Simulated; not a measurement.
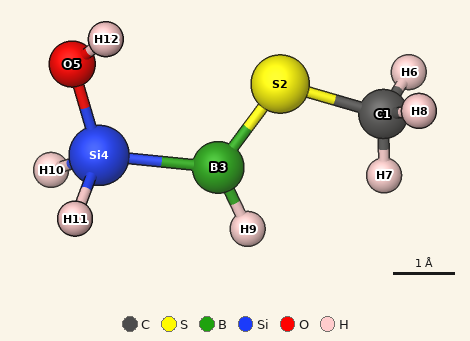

Fig. 1: The input geometry (ball-and-stick view, seen at a tilt; atoms are numbered from 1 in the order of the input).

**Single-point calculation, with input and output: CH7BOSSi (charge +1)**

The run: single-point calculation of CH7BOSSi, charge +1, multiplicity 3. Method and program: UKS PBE0-DH/cc-pVTZ-DK.

The geometry comes from this level: PBE0-D4/def2-TZVP.

Input
```yaml
crystal:
  periodic: [false, false, false]
  atoms:
    - {symbol: C, position_ang: [-1.611976, -0.160891, 2.015500]}
    - {symbol: S, position_ang: [-0.730456, 0.646913, 0.656756]}
    - {symbol: B, position_ang: [0.349881, -0.536327, -0.040958]}
    - {symbol: Si, position_ang: [1.446789, 0.026648, -1.625836]}
    - {symbol: O, position_ang: [1.240090, 1.610998, -2.061835]}
    - {symbol: H, position_ang: [-1.450502, 0.411720, 2.928522]}
    - {symbol: H, position_ang: [-1.242280, -1.176305, 2.141232]}
    - {symbol: H, position_ang: [-2.677728, -0.176682, 1.788595]}
    - {symbol: H, position_ang: [0.395095, -1.639519, 0.420566]}
    - {symbol: H, position_ang: [2.900129, -0.119301, -1.347551]}
    - {symbol: H, position_ang: [1.116234, -0.885805, -2.763959]}
    - {symbol: H, position_ang: [0.341725, 1.943351, -2.077131]}
basis:
  gaussian: {orbitals: cc-pVTZ-DK}
total_charge: 1
magnetization: {spin_polarized: true, initial_magnetization: 2}
hamiltonian: {xc: {name: PBE0-DH}}
output: {forces: true}
```

Launched with:
```bash
dft run in.yaml --threads 4 --pin off --events-out ev --progress --plain --max-ram 10444MiB
```

Output
```
Error: a molecule whose nuclei and cores have a total charge of 56 cannot have a net charge of 1 together with 2 unpaired electrons
```

What the run reported

- outcome: refused by the program
- hardware: 4 threads of Arm Neoverse V2, 23 GiB of memory available, shared host

Diagnosis

This input holds a deliberate fault: the charge and multiplicity don't fit the number of electrons. The program refused the input: “a molecule whose nuclei and cores have a total charge of 56 cannot have a net charge of 1 together with 2 unpaired electrons”

Run time: the run behind this (12 atoms in its input) lasted 0.05 s of wall time on 4 threads of Arm Neoverse V2. The machine was shared with other jobs. The program was a development build.
